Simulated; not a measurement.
# Geometry relaxation of C2H6O (part 1 of 2)

C2H6O (disordered cell, 36 atoms in the cell), computed with DFT PBE-D3(BJ), scalar-relativistic, plane waves, PAW, no spin polarisation.

It belongs to a series of runs on one base structure; here: start relaxed. Figures and captions count atoms from 1; the log counts them from 0 in places.

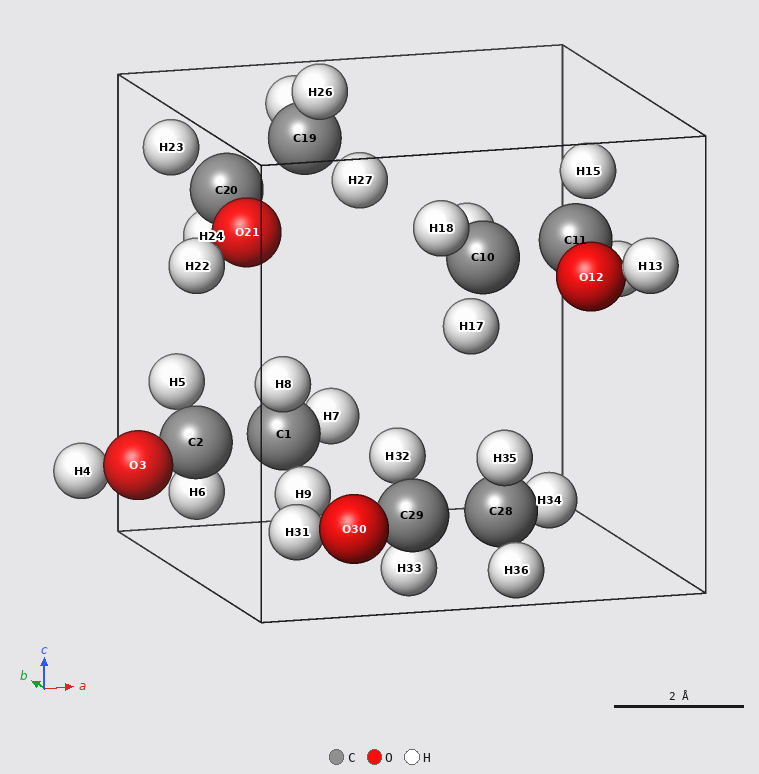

Figure 1. The input geometry (spheres-only view of the cell of the calculation, seen slightly off an axis; atoms are numbered from 1 in the order of the input).

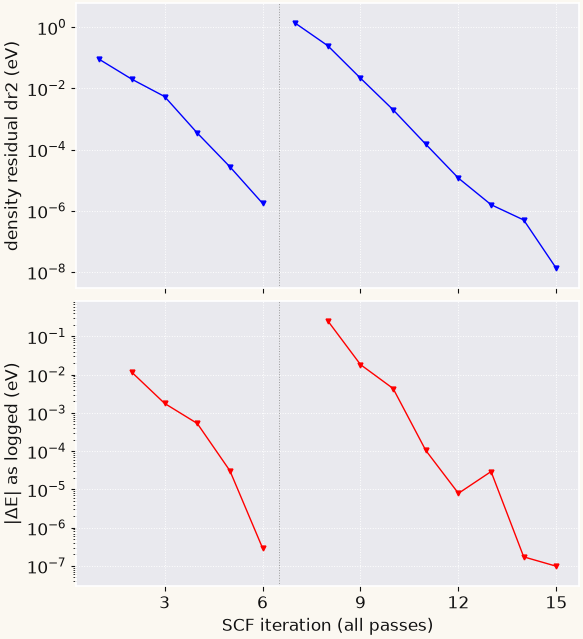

Figure 2. Convergence of the self-consistent field: density residual dr2 and size of the energy change against the SCF iteration. The dotted lines part the SCF passes of the relaxation: geometry steps, rejected trials and re-solves on a re-selected basis. The passes take 6 and 9 iterations.

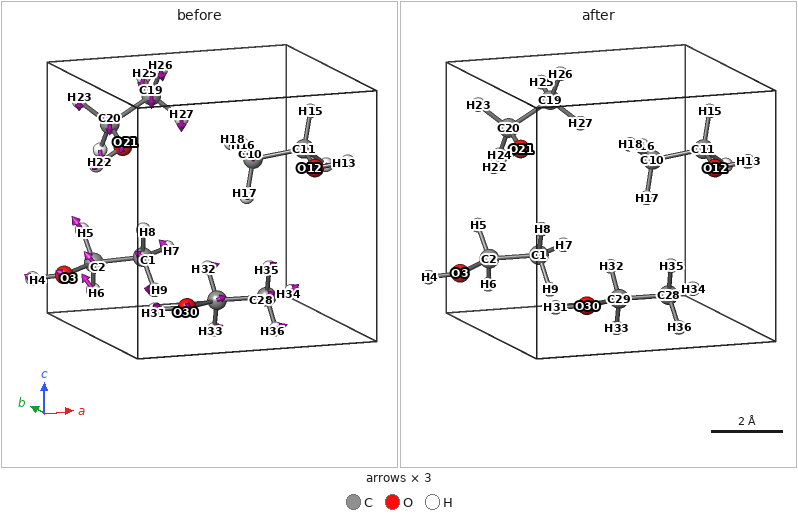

Figure 3. Before (left) and after (right) the relaxation, at one scale (ball-and-stick view of the cell of the calculation, seen slightly off an axis). The pink arrows give the displacements, magnified 3 times. The atom that moves furthest is H6 (0.19 Å). Largest moves by element: H 0.19 Å, C 0.15 Å, O 0.10 Å. The cell stays as it was. Distances before and after: C20–H23 1.099 → 1.105 Å, C11–H14 1.099 → 1.104 Å. Among the angles that change: C28–C29–O30 107.1° → 110.1°. The energy falls by 0.268 eV per cell of the calculation in 1 geometry step. The largest force component goes from 0.51 to 0.17 eV/Å. (Atoms are counted from 1 in the order of the input.)

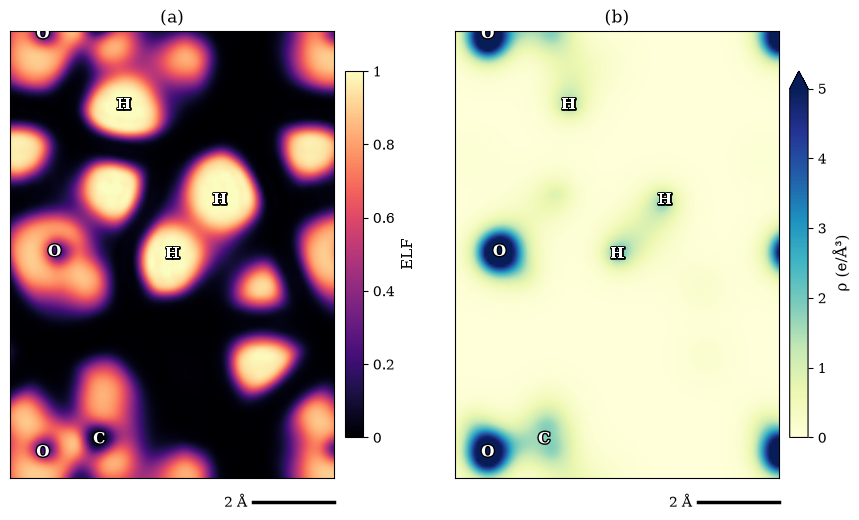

Figure 4. (a) electron localisation function; (b) valence electron density on the (101̄) plane of the calculation cell. Atoms in the plane: H, C and O. C–O (1.43 Å): ρ is about 2 e/Å³ halfway; the ELF peaks at about 0.90 between the atoms, which marks a polar covalent bond. The density dies away to nearly zero in the voids. The plotted fields are those of the smooth pseudo-waves, so they aren't physical inside the PAW spheres.

The input that produced these results follows, with the program's output.

## The input
```yaml
accuracy: low
crystal:
  lattice:
    - [7.293633, 0.0, 0.0]
    - [0.0, 7.293633, 0.0]
    - [0.0, 0.0, 7.293633]
  atoms:
    - { symbol: C, position: [0.2163401, 0.5144074, 0.2969294] }
    - { symbol: C, position: [0.0615314, 0.6475842, 0.2612994] }
    - { symbol: O, position: [-0.1021329, 0.5420074, 0.2429165] }
    - { symbol: H, position: [-0.2024324, 0.6265577, 0.2199678] }
    - { symbol: H, position: [0.0499912, 0.7454594, 0.3753312] }
    - { symbol: H, position: [0.0889584, 0.7267251, 0.1359979] }
    - { symbol: H, position: [0.3463971, 0.5873229, 0.3123971] }
    - { symbol: H, position: [0.1893764, 0.4367804, 0.4220413] }
    - { symbol: H, position: [0.2282974, 0.4180683, 0.1829918] }
    - { symbol: C, position: [0.5913848, 0.2873479, 0.7035729] }
    - { symbol: C, position: [0.7683763, 0.1896924, 0.7494935] }
    - { symbol: O, position: [0.7415987, 0.0001083, 0.7093537] }
    - { symbol: H, position: [0.8547648, -0.0637697, 0.7384811] }
    - { symbol: H, position: [0.8816811, 0.2465485, 0.6679741] }
    - { symbol: H, position: [0.8024544, 0.2096841, 0.8949411] }
    - { symbol: H, position: [0.6031297, 0.4341536, 0.7315171] }
    - { symbol: H, position: [0.5584092, 0.2682793, 0.5588146] }
    - { symbol: H, position: [0.4792764, 0.2314586, 0.7855124] }
    - { symbol: C, position: [0.3285631, 0.7158376, 0.8961356] }
    - { symbol: C, position: [0.1466293, 0.6960034, 0.7987807] }
    - { symbol: O, position: [0.1309292, 0.508955, 0.7436735] }
    - { symbol: H, position: [0.0142988, 0.4949357, 0.6809345] }
    - { symbol: H, position: [0.0339023, 0.7346303, 0.8910661] }
    - { symbol: H, position: [0.1413127, 0.7879518, 0.6794776] }
    - { symbol: H, position: [0.3489129, 0.857074, 0.9420583] }
    - { symbol: H, position: [0.3330958, 0.6252606, 1.0152206] }
    - { symbol: H, position: [0.4403788, 0.6785188, 0.803883] }
    - { symbol: C, position: [0.541076, 0.0047368, 0.2094488] }
    - { symbol: C, position: [0.3841131, 0.1374386, 0.1825379] }
    - { symbol: O, position: [0.2190424, 0.0324685, 0.1843584] }
    - { symbol: H, position: [0.1173534, 0.1167188, 0.1671361] }
    - { symbol: H, position: [0.3837251, 0.240376, 0.2926276] }
    - { symbol: H, position: [0.3999351, 0.2107078, 0.0517814] }
    - { symbol: H, position: [0.6722894, 0.0772196, 0.2093515] }
    - { symbol: H, position: [0.5257033, -0.0670322, 0.3399052] }
    - { symbol: H, position: [0.5418941, -0.0966652, 0.0993446] }
basis:
  ecutwfc: 420.0
kpoints:
  mp_grid: { grid: [1, 1, 1] }
hamiltonian:
  xc: pbe
  dispersion: d3bj
scf:
  occupations: { method: fermi_dirac, width: 0.02 }
  lower_state_search: "off"
relax:
  f_tol: 0.3
  max_steps: 15
  adjacent_minimum: "off"
output:
  write_density: true
  write_potential: true
  elf: true
  volumetric_format: npy
```

Launched with:
```bash
dft run input.yaml --threads 1 --pin off --max-ram 3072MiB --backend cpu --events-out ev --progress --plain --runs-dir out
```

## What the program printed
```
Engine: dft, x86_64-unknown-linux-gnu
Pseudopotentials: kind: paw
Pseudopotential: C, paw, valence charge 4, recommended cutoff 420 eV (normal), C.paw
Pseudopotential: O, paw, valence charge 6, recommended cutoff 420 eV (normal), O.paw
Pseudopotential: H, paw, valence charge 1, recommended cutoff 420 eV (normal), H.paw
Functional definition: PBE
  parameter kappa = 0.804
  parameter beta = 0.06672455060314922
  exchange = pbe_x(kappa = kappa, mu = beta*pi^2/3)
  correlation = pbe_c(beta = beta)
Crystal: 36 atoms, lattice volume = 388.000 Å³
Basis set: ecut = 420 eV, 7521 PW (Γ), exchange–correlation on 100×100×100 points (8 copies of the dense FFT grid, shifted against one another)
Bands: 76, of which v1, the nominal top of the filled ones, is band 40 counted from 1 (39 counted from 0)
Symmetry: 1 space group operations
Space group: P1 (ITA 1), of the structure as read, at distance tolerance 7.3e-5 Å
k-points: 1
Non-local potential: C, projectors of the file, l = 0: 2, l = 1: 2, l = 2: 1
Non-local potential: O, projectors of the file, l = 0: 2, l = 1: 2, l = 2: 1
Non-local potential: H, projectors of the file, l = 0: 2, l = 1: 1
PAW form: soft (Blöchl's): semilocal exchange-correlation on the pseudo side does not see the compensation charge
PAW one-centre angular grid: C, 110 points (default); XC on 64 Gauss nodes
PAW one-centre angular grid: O, 110 points (default); XC on 64 Gauss nodes
PAW one-centre angular grid: H, 110 points (default); XC on 64 Gauss nodes
Initial density: superposition of atomic densities (neutral atoms: chi_scale 0, normalization atom), corrected by the library's trained network
Initial wavefunctions: pseudopotential atomic-orbital guess
Functional: x = pbe(κ = 0.804, μ = 0.2195149727645171), c = pbe(β = 0.06672455060314922)
SCF iter   1: F=—  HF=-4661.874507 eV  |F-HF|=—  |Δ(HF+E_count)|=         —  Δρ=4.06e-3  dr2=8.88e-2  ethr=1.77e-3  ⟨swp⟩=6.0  Hψ=355  notcnv=0  defer=4
preconditioner: auto → Resta (q_TF=auto, 2.097 Å⁻¹)  ε∞=2.1  [insulator: Δε(μ)=4.612 eV  Ē_g=16.033 eV  σ=0.020 eV  W_gap=1.00  n_scr=56 (ndim 8)  ℏωp=16.9 eV  f_vac=0.290  D(μ)=0.00/eV (n_scr^D=0)  ε∞_Penn≈2.1]
SCF iter   2: F=—  HF=-4661.863002 eV  |F-HF|=—  |Δ(HF+E_count)|=   1.15e-2  Δρ=2.15e-3  dr2=1.98e-2  ethr=1.11e-4  ⟨swp⟩=3.0  Hψ=135  notcnv=0  defer=29
SCF iter   3: F=—  HF=-4661.864784 eV  |F-HF|=—  |Δ(HF+E_count)|=   1.78e-3  Δρ=1.08e-3  dr2=5.40e-3  ethr=2.48e-5  ⟨swp⟩=2.0  Hψ=94  notcnv=0  defer=29
SCF iter   4: F=—  HF=-4661.864252 eV  |F-HF|=—  |Δ(HF+E_count)|=   5.32e-4  Δρ=2.76e-4  dr2=3.47e-4  ethr=6.75e-6  ⟨swp⟩=2.0  Hψ=94  notcnv=0  defer=29
iter 5 did not close the SCF: its close was put off for the readings that it lacked (scf_convergence_deferred on its scf_iter line)
SCF iter   5: F=-4661.864278 eV  HF=-4661.864283 eV  |F-HF|=4.80e-6  |Δ(HF+E_count)|=   3.09e-5  Δρ=7.92e-5  dr2=2.73e-5  ethr=4.33e-7  ⟨swp⟩=2.0  Hψ=82  notcnv=0  defer=29
SCF iter   6: F=-4661.864283 eV  HF=-4661.864283 eV  |F-HF|=2.55e-7  |Δ(HF+E_count)|=   2.95e-7  Δρ=2.30e-5  dr2=1.74e-6  ethr=3.41e-8  ⟨swp⟩=8.0  Hψ=419  notcnv=0
SCF 1 converged in 6 iterations: F = -4661.864283 eV  dr2 = 1.74e-6
  greatest PAW one-centre occupation: 0.866 electrons in one spin orbital (limit 2), on the O atom at site 20 (counted from 0), in its partial waves of l = 0
relax step   1: F+E_penalty+E_count = -4661.86428256 eV  Δ(F+E_penalty+E_count) = +0.000e0 eV  max|allowed force component| = 5.090e-1 eV/Å  Δτ_max = 0.0000 Å  (6 SCF iters, dr2 threshold 1.00e-4 eV, accepted)
Initial density: handed on by an earlier stage of this run
Initial wavefunctions: those handed on with the density
iter 1 solved again at ethr=1.62e-3 eV; its pass at ethr=3.10e-3 eV (dr2=1.30e0 eV) is discarded
SCF iter   1: F=—  HF=-4662.410268 eV  |F-HF|=—  |Δ(HF+E_count)|=         —  Δρ=2.75e-2  dr2=1.36e0  ethr=1.62e-3  ⟨swp⟩=1.0  Hψ=291  notcnv=0  defer=21
preconditioner: auto → Resta (q_TF=auto, 2.097 Å⁻¹)  ε∞=2.1  [insulator: Δε(μ)=4.616 eV  Ē_g=15.950 eV  σ=0.020 eV  W_gap=1.00  n_scr=56 (ndim 8)  ℏωp=16.9 eV  f_vac=0.288  D(μ)=0.00/eV (n_scr^D=0)  ε∞_Penn≈2.1]
SCF iter   2: F=—  HF=-4662.155384 eV  |F-HF|=—  |Δ(HF+E_count)|=   2.55e-1  Δρ=1.28e-2  dr2=2.47e-1  ethr=1.62e-3  ⟨swp⟩=2.0  Hψ=75  notcnv=0  defer=21
SCF iter   3: F=—  HF=-4662.136943 eV  |F-HF|=—  |Δ(HF+E_count)|=   1.84e-2  Δρ=2.86e-3  dr2=2.15e-2  ethr=3.09e-4  ⟨swp⟩=2.0  Hψ=90  notcnv=0  defer=29
SCF iter   4: F=—  HF=-4662.132597 eV  |F-HF|=—  |Δ(HF+E_count)|=   4.35e-3  Δρ=9.02e-4  dr2=1.99e-3  ethr=2.68e-5  ⟨swp⟩=2.0  Hψ=133  notcnv=0  defer=29
SCF iter   5: F=—  HF=-4662.132492 eV  |F-HF|=—  |Δ(HF+E_count)|=   1.05e-4  Δρ=2.04e-4  dr2=1.49e-4  ethr=2.49e-6  ⟨swp⟩=2.0  Hψ=84  notcnv=0  defer=29
SCF iter   6: F=—  HF=-4662.132500 eV  |F-HF|=—  |Δ(HF+E_count)|=   7.92e-6  Δρ=4.77e-5  dr2=1.16e-5  ethr=1.86e-7  ⟨swp⟩=2.0  Hψ=79  notcnv=0  defer=29
SCF iter   7: F=—  HF=-4662.132529 eV  |F-HF|=—  |Δ(HF+E_count)|=   2.94e-5  Δρ=2.09e-5  dr2=1.57e-6  ethr=1.45e-8  ⟨swp⟩=2.0  Hψ=84  notcnv=0  defer=29
SCF iter   8: F=—  HF=-4662.132529 eV  |F-HF|=—  |Δ(HF+E_count)|=   1.73e-7  Δρ=1.31e-5  dr2=4.96e-7  ethr=1.97e-9  ⟨swp⟩=2.0  Hψ=87  notcnv=0  defer=29
SCF iter   9: F=-4662.132529 eV  HF=-4662.132529 eV  |F-HF|=1.38e-10  |Δ(HF+E_count)|=   9.83e-8  Δρ=1.91e-6  dr2=1.29e-8  ethr=1.25e-10  ⟨swp⟩=7.0  Hψ=379  notcnv=0
SCF 2 converged in 9 iterations: F = -4662.132529 eV  dr2 = 1.29e-8
```

Run time: the PBE-D3(BJ) relaxation behind this (36 atoms in its input) took 4.9 s (wall time) on one thread of AMD EPYC 9R14 (Zen 4), with a peak memory of 0.46 GiB. The host was shared, so the time is rough. The program was a development build.
